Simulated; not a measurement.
# Nudged elastic band of CH4ClNOSi

- system: CH4ClNOSi
- method: RKS PBE/def2-mTZVP

It belongs to a series of runs on one base structure; here: band between the two ends. Figures and captions count atoms from 1; the log counts them from 0 in places.

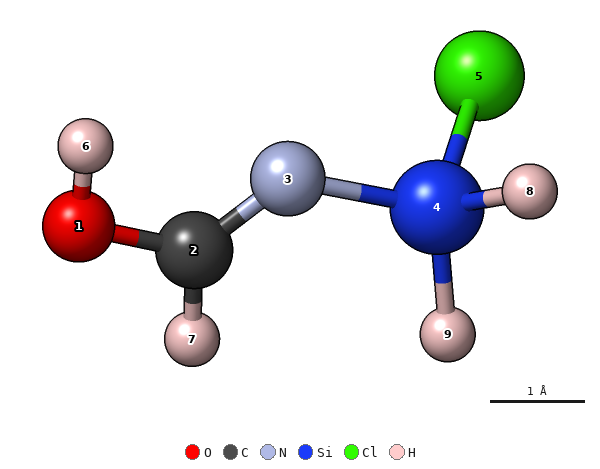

Fig. 1: The starting structure (ball-and-stick view, seen at a tilt; atoms are numbered from 1 in the order of the input). Bond lengths as drawn: Cl–Si 2.08 Å, C–H 1.10 Å, C–N 1.27 Å, C–O 1.35 Å, H–O 0.98 Å, H–Si 1.49 to 1.50 Å and N–Si 1.74 Å.

### Input file
```yaml
crystal:
  periodic: [false, false, false]
  atoms:
    - { symbol: O, position_ang: [2.067174, 0.79059, -1.158057] }
    - { symbol: C, position_ang: [1.038324, 0.061173, -0.678498] }
    - { symbol: "N", position_ang: [0.07258, 0.56965, -0.025891] }
    - { symbol: Si, position_ang: [-1.255621, -0.350313, 0.609084] }
    - { symbol: Cl, position_ang: [-1.143147, -0.392319, 2.687878] }
    - { symbol: H, position_ang: [1.892978, 1.721083, -0.886203] }
    - { symbol: H, position_ang: [1.185227, -0.999285, -0.949617] }
    - { symbol: H, position_ang: [-2.528132, 0.327319, 0.245029] }
    - { symbol: H, position_ang: [-1.240884, -1.774098, 0.139275] }
basis:
  gaussian: { orbitals: def2-mTZVP }
hamiltonian:
  xc: pbe
neb:
  order_check: false
  images: 9
  f_tol: 0.03
  max_iterations: 60
  spring: 0.5
  final_atoms:
    - { symbol: O, position_ang: [1.66617672, 0.86111898, -1.21338952] }
    - { symbol: C, position_ang: [0.82744998, 0.05912357, -0.53913712] }
    - { symbol: "N", position_ang: [-0.27094357, 0.38422028, 0.06200527] }
    - { symbol: Si, position_ang: [-1.76385061, -0.82085792, 0.47644011] }
    - { symbol: Cl, position_ang: [-1.54103897, -0.70273528, 2.63944485] }
    - { symbol: H, position_ang: [1.3481578, 1.78916579, -1.21070292] }
    - { symbol: H, position_ang: [1.1317381, -0.98890968, -0.56469729] }
    - { symbol: H, position_ang: [-0.49241806, 1.3853955, 0.11714114] }
    - { symbol: H, position_ang: [-0.81677241, -2.01272124, 0.21589547] }
  initial_path:
    images:
      - { positions_ang: [[2.067174, 0.79059, -1.158057], [1.038324, 0.061173, -0.678498], [0.07258, 0.56965, -0.025891], [-1.255621, -0.350313, 0.609084], [-1.143147, -0.392319, 2.687878], [1.892978, 1.721083, -0.886203], [1.185227, -0.999285, -0.949617], [-2.528132, 0.327319, 0.245029], [-1.240884, -1.774098, 0.139275]] }
      - { positions_ang: [[2.02650349, 0.78260921, -1.13356015], [1.00794575, 0.0579218, -0.62932934], [0.00365574, 0.57485154, -0.06603736], [-1.2673223, -0.36438932, 0.60374915], [-1.07692562, -0.46990086, 2.65085815], [1.79690211, 1.71314297, -0.94996671], [1.20522002, -0.99191651, -0.79889691], [-2.33215659, 0.41578892, 0.20845977], [-1.27532361, -1.76430776, 0.09772341]] }
      - { positions_ang: [[1.98583298, 0.77462843, -1.10906329], [0.9775675, 0.05467061, -0.58016069], [-0.06526853, 0.58005308, -0.10618371], [-1.2790236, -0.37846563, 0.59841429], [-1.01070423, -0.54748273, 2.6138383], [1.70082623, 1.70520294, -1.01373042], [1.22521305, -0.98454802, -0.64817683], [-2.13618119, 0.50425884, 0.17189053], [-1.30976322, -1.75451752, 0.05617181]] }
      - { positions_ang: [[1.94516247, 0.76664764, -1.08456644], [0.94718926, 0.05141941, -0.53099203], [-0.13419279, 0.58525461, -0.14633007], [-1.2907249, -0.39254195, 0.59307944], [-0.94448285, -0.62506459, 2.57681845], [1.60475034, 1.69726291, -1.07749413], [1.24520607, -0.97717953, -0.49745674], [-1.94020578, 0.59272877, 0.1353213], [-1.34420282, -1.74472728, 0.01462022]] }
      - { positions_ang: [[1.90449196, 0.75866686, -1.06006958], [0.91681101, 0.04816822, -0.48182337], [-0.20311705, 0.59045615, -0.18647642], [-1.3024262, -0.40661827, 0.58774459], [-0.87826147, -0.70264645, 2.5397986], [1.50867446, 1.68932287, -1.14125784], [1.2651991, -0.96981104, -0.34673666], [-1.74423037, 0.68119869, 0.09875206], [-1.37864243, -1.73493704, -0.02693138]] }
      - { positions_ang: [[1.86382145, 0.75068607, -1.03557273], [0.88643276, 0.04491702, -0.43265471], [-0.27204131, 0.59565769, -0.22662278], [-1.3141275, -0.42069458, 0.58240973], [-0.81204008, -0.78022831, 2.50277875], [1.41259857, 1.68138284, -1.20502155], [1.28519212, -0.96244255, -0.19601657], [-1.54825496, 0.76966861, 0.06218283], [-1.41308204, -1.7251468, -0.06848297]] }
      - { positions_ang: [[1.82429251, 0.77277265, -1.07113609], [0.8746362, 0.04775833, -0.45395119], [-0.27182176, 0.55337021, -0.16889717], [-1.40407213, -0.50072725, 0.56121581], [-0.95783986, -0.76472971, 2.53011197], [1.39971042, 1.70293943, -1.20615782], [1.25450132, -0.96773597, -0.26975272], [-1.33708758, 0.89281399, 0.07317449], [-1.29382011, -1.78266169, -0.01160728]] }
      - { positions_ang: [[1.78476356, 0.79485924, -1.10669944], [0.86283965, 0.05059964, -0.47524767], [-0.27160222, 0.51108273, -0.11117156], [-1.49401675, -0.58075992, 0.54002188], [-1.10363963, -0.7492311, 2.55744519], [1.38682226, 1.72449602, -1.2072941], [1.22381051, -0.9730294, -0.34348886], [-1.1259202, 1.01595937, 0.08416615], [-1.17455819, -1.84017657, 0.04526841]] }
      - { positions_ang: [[1.74523461, 0.81694582, -1.1422628], [0.85104309, 0.05344095, -0.49654415], [-0.27138267, 0.46879524, -0.05344595], [-1.58396137, -0.66079258, 0.51882796], [-1.24943941, -0.73373249, 2.58477841], [1.37393411, 1.74605261, -1.20843037], [1.19311971, -0.97832283, -0.417225], [-0.91475282, 1.13910474, 0.09515782], [-1.05529626, -1.89769146, 0.1021441]] }
      - { positions_ang: [[1.70570567, 0.8390324, -1.17782616], [0.83924654, 0.05628226, -0.51784064], [-0.27116312, 0.42650776, 0.00427966], [-1.67390599, -0.74082525, 0.49763404], [-1.39523919, -0.71823388, 2.61211163], [1.36104595, 1.7676092, -1.20956665], [1.1624289, -0.98361625, -0.49096115], [-0.70358544, 1.26225012, 0.10614948], [-0.93603433, -1.95520635, 0.15901978]] }
      - { positions_ang: [[1.66617672, 0.86111898, -1.21338952], [0.82744998, 0.05912357, -0.53913712], [-0.27094357, 0.38422028, 0.06200527], [-1.76385061, -0.82085792, 0.47644011], [-1.54103897, -0.70273528, 2.63944485], [1.3481578, 1.78916579, -1.21070292], [1.1317381, -0.98890968, -0.56469729], [-0.49241806, 1.3853955, 0.11714114], [-0.81677241, -2.01272124, 0.21589547]] }
```

Command:
```bash
dft run input.yaml --threads 2 --pin off --max-ram 3072MiB --backend cpu --events-out ev --progress --plain --runs-dir out
```

### Log
```
Engine: dft, x86_64-unknown-linux-gnu
Functional definition: PBE
  parameter kappa = 0.804
  parameter beta = 0.06672455060314922
  exchange = pbe_x(kappa = kappa, mu = beta*pi^2/3)
  correlation = pbe_c(beta = beta)
1093 factors; their error is unknown
mean field evaluation 1: about -25019.0981 eV, gradient 7.1e1 eV
mean field evaluation 2: about -24985.3099 eV, gradient 1.3e2 eV
mean field evaluation 4: about -25027.6389 eV, gradient 2.2e1 eV
mean field evaluation 8: about -25028.5549 eV, gradient 1.1e-1 eV
mean field evaluation 16: about -25028.5319 eV, gradient 1.1e-3 eV
mean field -25028.53190109 eV, -919.7815824169 hartree, gradient 4.1e-5 eV, S^2 0.000000; 0 other end points of the search recorded, 0 dependent functions left out
the calculation of the forces begins
reference -25028.53194306 eV, -919.7815839593 hartree; 28, 28 occupied and 90, 90 virtual orbitals, 1093 factors
1093 factors; their error is unknown
mean field evaluation 32: about -25027.1581 eV, gradient 4.9e-2 eV
mean field -25027.15812713 eV, -919.7310971550 hartree, gradient 7.2e-5 eV, S^2 0.000000; 0 other end points of the search recorded, 0 dependent functions left out
[... from here on the field's lines of each further geometry are left out, up to the last ...]
NEB iter   1: max|band force component| = 7.734e0 eV/Å  barrier→ = 4.3935 eV  barrier← = 3.0198 eV  Δτ_max = 0.1988 Å  (360 SCF iters)
NEB iter   2: max|band force component| = 4.198e0 eV/Å  barrier→ = 3.5578 eV  barrier← = 2.1840 eV  Δτ_max = 0.1988 Å  (315 SCF iters)
NEB iter   3: max|band force component| = 1.729e0 eV/Å  barrier→ = 3.2015 eV  barrier← = 1.8277 eV  Δτ_max = 0.1689 Å  (313 SCF iters)
NEB iter   4: max|band force component| = 8.624e-1 eV/Å  barrier→ = 2.9393 eV  barrier← = 1.5655 eV  Δτ_max = 0.1880 Å  (293 SCF iters)
NEB iter   5: max|band force component| = 6.965e-1 eV/Å  barrier→ = 2.8265 eV  barrier← = 1.4528 eV  Δτ_max = 0.1993 Å  (294 SCF iters)
NEB iter   6: max|band force component| = 8.144e-1 eV/Å  barrier→ = 2.7802 eV  barrier← = 1.4064 eV  Δτ_max = 0.1007 Å  (319 SCF iters)
NEB iter   7: max|band force component| = 7.355e-1 eV/Å  barrier→ = 2.7232 eV  barrier← = 1.3494 eV  Δτ_max = 0.1010 Å  (280 SCF iters)
NEB iter   8: max|band force component| = 5.224e-1 eV/Å  barrier→ = 2.6328 eV  barrier← = 1.2590 eV  Δτ_max = 0.0840 Å  (275 SCF iters)
NEB iter   9: max|band force component| = 5.791e-1 eV/Å  barrier→ = 2.6050 eV  barrier← = 1.2313 eV  Δτ_max = 0.0425 Å  (284 SCF iters)
NEB iter  10: max|band force component| = 1.155e0 eV/Å  barrier→ = 2.5808 eV  barrier← = 1.2071 eV  CI = image 7  Δτ_max = 0.0845 Å  (288 SCF iters)
NEB iter  11: max|band force component| = 7.362e-1 eV/Å  barrier→ = 2.6901 eV  barrier← = 1.3163 eV  CI = image 7  Δτ_max = 0.1336 Å  (288 SCF iters)
NEB iter  12: max|band force component| = 6.581e-1 eV/Å  barrier→ = 2.7420 eV  barrier← = 1.3682 eV  CI = image 7  Δτ_max = 0.0517 Å  (284 SCF iters)
NEB iter  13: max|band force component| = 1.235e-1 eV/Å  barrier→ = 2.7334 eV  barrier← = 1.3597 eV  CI = image 7  Δτ_max = 0.0275 Å  (291 SCF iters)
NEB iter  14: max|band force component| = 7.018e-2 eV/Å  barrier→ = 2.7319 eV  barrier← = 1.3581 eV  CI = image 7  Δτ_max = 0.0132 Å  (291 SCF iters)
NEB iter  15: max|band force component| = 3.531e-2 eV/Å  barrier→ = 2.7315 eV  barrier← = 1.3577 eV  CI = image 7  Δτ_max = 0.0113 Å  (295 SCF iters)
NEB iter  16: max|band force component| = 5.225e-2 eV/Å  barrier→ = 2.7314 eV  barrier← = 1.3576 eV  CI = image 7  Δτ_max = 0.0056 Å  (270 SCF iters)
the calculation of the forces begins
reference -25027.04444640 eV, -919.7269194650 hartree; 28, 28 occupied and 90, 90 virtual orbitals, 1093 factors
1093 factors; their error is unknown
mean field -25025.80059055 eV, -919.6812086058 hartree, gradient 8.9e-6 eV, S^2 0.000000; 1 other end points of the search recorded, 0 dependent functions left out
the calculation of the forces begins
reference -25025.80063008 eV, -919.6812100585 hartree; 28, 28 occupied and 90, 90 virtual orbitals, 1093 factors
NEB iter  17: max|band force component| = 2.524e-2 eV/Å  barrier→ = 2.7313 eV  barrier← = 1.3575 eV  CI = image 7  Δτ_max = 0.0000 Å  (523 SCF iters)
```

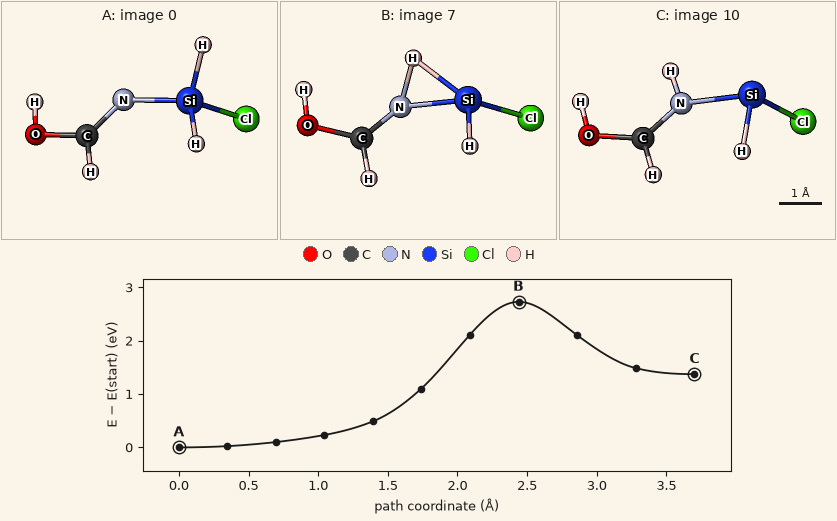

Fig. 2: Images of the last band (counted from 0; ball-and-stick, seen at a tilt) above the energy along the path; the line is a cubic interpolation that uses the forces. The highest image is number 7, 2.731 eV above the start and 1.358 eV above the end (the climbing image); the end lies 1.374 eV above the start. The path is 3.70 Å long. The band converged in 17 iterations.

```
Total energy: -25025.80063008 eV, -919.6812100585 hartree
Atom 0 at     1.656380     0.876364    -1.366815 Å, force    -0.000024     0.004671     0.002644 eV/Å
Atom 1 at     0.994301     0.072493    -0.510817 Å, force     0.004240    -0.019780    -0.006943 eV/Å
Atom 2 at     0.070444     0.471579     0.302036 Å, force     0.001296     0.017457     0.006961 eV/Å
Atom 3 at    -1.443068    -0.530624     0.652158 Å, force    -0.001481    -0.004614     0.002784 eV/Å
Atom 4 at    -1.601761    -0.814377     2.729717 Å, force     0.000167    -0.000155    -0.003451 eV/Å
Atom 5 at     1.340107     1.794678    -1.215182 Å, force     0.000546     0.000642    -0.002703 eV/Å
Atom 6 at     1.320416    -0.973701    -0.605578 Å, force    -0.002590     0.002957     0.001528 eV/Å
Atom 7 at    -1.091291     0.965481    -0.076414 Å, force    -0.002482    -0.004663     0.000678 eV/Å
Atom 8 at    -1.157029    -1.908093     0.073893 Å, force     0.000329     0.003486    -0.001498 eV/Å
Dipole moment:     0.331952     0.215295    -0.538741 e Å
this run last wrote the band of iteration 17 to [file]
```

### The last band as extended XYZ (Å, eV, eV/Å)
```
9
Properties=species:S:1:pos:R:3:forces:R:3 image=0 energy=-25028.53190
O     2.0672    0.7906   -1.1581    0.0007   0.0027  -0.0003
C     1.0383    0.0612   -0.6785    0.0026  -0.0040  -0.0014
N     0.0726    0.5696   -0.0259    0.0062  -0.0078  -0.0038
Si   -1.2556   -0.3503    0.6091   -0.0042  -0.0007   0.0001
Cl   -1.1431   -0.3923    2.6879    0.0011  -0.0011   0.0015
H     1.8930    1.7211   -0.8862   -0.0007  -0.0021   0.0001
H     1.1852   -0.9993   -0.9496   -0.0031   0.0102   0.0029
H    -2.5281    0.3273    0.2450   -0.0026   0.0011  -0.0017
H    -1.2409   -1.7741    0.1393    0.0000   0.0016   0.0026
9
Properties=species:S:1:pos:R:3:forces:R:3 image=1 energy=-25028.50815
O     2.0194    0.8063   -1.2357    0.0280  -0.0052   0.0333
C     1.0777    0.0484   -0.6358   -0.0058  -0.0010  -0.0161
N     0.1473    0.5426    0.0757   -0.0409   0.0275  -0.0497
Si   -1.2319   -0.3471    0.6377   -0.0144  -0.0096  -0.0153
Cl   -1.2733   -0.4968    2.7131    0.0578   0.0296  -0.0047
H     1.7869    1.7397   -1.0228    0.0516  -0.0022   0.0344
H     1.2564   -1.0148   -0.8744   -0.0186   0.0055  -0.0074
H    -2.4356    0.4215    0.2254   -0.0542  -0.0360   0.0194
H    -1.2585   -1.7459    0.0997   -0.0035  -0.0087   0.0061
9
Properties=species:S:1:pos:R:3:forces:R:3 image=2 energy=-25028.43232
O     1.9449    0.8248   -1.3068    0.0786  -0.0089   0.0521
C     1.1090    0.0348   -0.6008   -0.0035   0.0068  -0.0312
N     0.2388    0.5051    0.1975   -0.0776   0.0406  -0.0990
Si   -1.1936   -0.3487    0.6668   -0.0314  -0.0104  -0.0194
Cl   -1.4260   -0.5566    2.7224    0.0939   0.0499   0.0074
H     1.6579    1.7468   -1.1089    0.1168   0.0029   0.0504
H     1.3073   -1.0242   -0.8433   -0.0266   0.0091  -0.0183
H    -2.3071    0.5012    0.1706   -0.1433  -0.0810   0.0530
H    -1.2427   -1.7295    0.0854   -0.0070  -0.0090   0.0050
9
Properties=species:S:1:pos:R:3:forces:R:3 image=3 energy=-25028.30017
O     1.8494    0.8404   -1.3627    0.1337  -0.0084   0.0537
C     1.1278    0.0244   -0.5659    0.0220  -0.0155  -0.0491
N     0.3220    0.4682    0.3107   -0.0483   0.0420  -0.1091
Si   -1.1518   -0.3542    0.6877   -0.0254   0.0147  -0.0120
Cl   -1.5455   -0.6070    2.7112    0.0830   0.0859   0.0185
H     1.5119    1.7465   -1.1683    0.1730   0.0048   0.0602
H     1.3429   -1.0302   -0.8117   -0.0015   0.0060  -0.0660
H    -2.1404    0.5893    0.1038   -0.3354  -0.1663   0.1173
H    -1.2278   -1.7236    0.0782   -0.0011   0.0368  -0.0136
9
Properties=species:S:1:pos:R:3:forces:R:3 image=4 energy=-25028.04507
O     1.7547    0.8518   -1.3907    0.1914  -0.0124   0.0296
C     1.1149    0.0252   -0.5345    0.1525  -0.0459  -0.0554
N     0.3557    0.4484    0.3896    0.1959   0.0002   0.0053
Si   -1.1348   -0.3750    0.6939    0.1731   0.1163   0.0172
Cl   -1.6067   -0.6765    2.6943   -0.0083   0.1690  -0.0397
H     1.3927    1.7499   -1.2027    0.1782  -0.0297   0.0887
H     1.3446   -1.0271   -0.7679    0.0416  -0.0349  -0.2011
H    -1.9050    0.7063    0.0225   -0.8931  -0.3742   0.2085
H    -1.2276   -1.7493    0.0785   -0.0313   0.2116  -0.0531
9
Properties=species:S:1:pos:R:3:forces:R:3 image=5 energy=-25027.42889
O     1.6995    0.8606   -1.3912    0.2411  -0.0222   0.0158
C     1.0705    0.0367   -0.5185    0.3345  -0.1043  -0.0143
N     0.2957    0.4504    0.3921    0.7254  -0.0621   0.2990
Si   -1.1905   -0.4165    0.6845    0.7955   0.3323   0.0569
Cl   -1.6101   -0.7394    2.7002   -0.1425   0.2290  -0.1959
H     1.3438    1.7637   -1.2181    0.1113  -0.0809   0.1148
H     1.3300   -1.0143   -0.7084    0.0624  -0.1186  -0.3732
H    -1.6292    0.8247   -0.0396   -1.9186  -0.5819   0.1787
H    -1.2212   -1.8122    0.0821   -0.2091   0.4087  -0.0818
9
Properties=species:S:1:pos:R:3:forces:R:3 image=6 energy=-25026.41713
O     1.6749    0.8661   -1.3795    0.2219  -0.0062   0.0083
C     1.0275    0.0511   -0.5122    0.2990  -0.1547   0.0444
N     0.1923    0.4586    0.3533    1.0133  -0.1176   0.4513
Si   -1.3081   -0.4653    0.6674    1.1101   0.5050   0.0317
Cl   -1.6076   -0.7793    2.7154   -0.1824   0.1720  -0.2312
H     1.3386    1.7779   -1.2199    0.0307  -0.0809   0.0965
H     1.3229   -0.9971   -0.6510    0.0588  -0.1596  -0.3485
H    -1.3567    0.9097   -0.0694   -2.2471  -0.4822   0.0408
H    -1.1953   -1.8679    0.0790   -0.3043   0.3243  -0.0932
9
Properties=species:S:1:pos:R:3:forces:R:3 image=7 energy=-25025.80059
O     1.6564    0.8764   -1.3668    0.0000   0.0047   0.0026
C     0.9943    0.0725   -0.5108    0.0042  -0.0198  -0.0069
N     0.0704    0.4716    0.3020    0.0013   0.0175   0.0070
Si   -1.4431   -0.5306    0.6522   -0.0015  -0.0046   0.0028
Cl   -1.6018   -0.8144    2.7297    0.0002  -0.0002  -0.0035
H     1.3401    1.7947   -1.2152    0.0005   0.0006  -0.0027
H     1.3204   -0.9737   -0.6056   -0.0026   0.0030   0.0015
H    -1.0913    0.9655   -0.0764   -0.0025  -0.0047   0.0007
H    -1.1570   -1.9081    0.0739    0.0003   0.0035  -0.0015
9
Properties=species:S:1:pos:R:3:forces:R:3 image=8 energy=-25026.42794
O     1.6314    0.8845   -1.3522   -0.1454   0.0171   0.0063
C     0.9570    0.0886   -0.5080   -0.1745   0.0443  -0.0244
N    -0.0618    0.4315    0.2363   -0.6385  -0.1774  -0.3003
Si   -1.6061   -0.6269    0.6191   -0.7398  -0.4352  -0.1113
Cl   -1.5817   -0.8469    2.7380    0.1607  -0.0957   0.0984
H     1.3400    1.8115   -1.2197   -0.0293   0.0543  -0.0937
H     1.3196   -0.9469   -0.5462   -0.0240   0.1131   0.2693
H    -0.8097    1.1193   -0.0740    1.3240   0.7243   0.0153
H    -1.1001   -1.9609    0.0898    0.2668  -0.2447   0.1404
9
Properties=species:S:1:pos:R:3:forces:R:3 image=9 energy=-25027.04441
O     1.6362    0.8732   -1.3042   -0.0161  -0.0072   0.0805
C     0.9028    0.0791   -0.5064   -0.1054  -0.0224  -0.0106
N    -0.1813    0.3892    0.1380   -0.2346  -0.0830  -0.1829
Si   -1.7375   -0.7212    0.5540   -0.2342  -0.1817  -0.1073
Cl   -1.5551   -0.8379    2.7080    0.0910  -0.0065  -0.0378
H     1.3267    1.8025   -1.2508   -0.0451  -0.0048  -0.0648
H     1.2861   -0.9438   -0.4806   -0.0719   0.0125   0.0978
H    -0.5808    1.3188   -0.0168    0.4386   0.3835   0.1280
H    -1.0087   -2.0062    0.1419    0.1778  -0.0906   0.0973
9
Properties=species:S:1:pos:R:3:forces:R:3 image=10 energy=-25027.15813
O     1.6662    0.8611   -1.2134    0.0027  -0.0014  -0.0025
C     0.8275    0.0591   -0.5391   -0.0011   0.0038   0.0006
N    -0.2709    0.3842    0.0620    0.0012   0.0031   0.0000
Si   -1.7639   -0.8209    0.4764    0.0000  -0.0005   0.0017
Cl   -1.5410   -0.7027    2.6394   -0.0023   0.0008  -0.0015
H     1.3482    1.7892   -1.2107   -0.0021  -0.0003   0.0018
H     1.1317   -0.9889   -0.5647    0.0013  -0.0025  -0.0027
H    -0.4924    1.3854    0.1171   -0.0002  -0.0021   0.0015
H    -0.8168   -2.0127    0.2159    0.0003  -0.0010   0.0012
```

### Summary

```tsv
quantity	value
outcome	converged
highest image above the start	2.731 eV
highest image above the end	1.357 eV
hardware	2 threads of Intel Xeon (Granite Rapids), 16 GiB of memory available, shared host
wall time	2.7 min (CPU time 5.2 min)
peak memory	0.17 GiB
```

Whether the highest image is a saddle point, and of what order, was not checked.
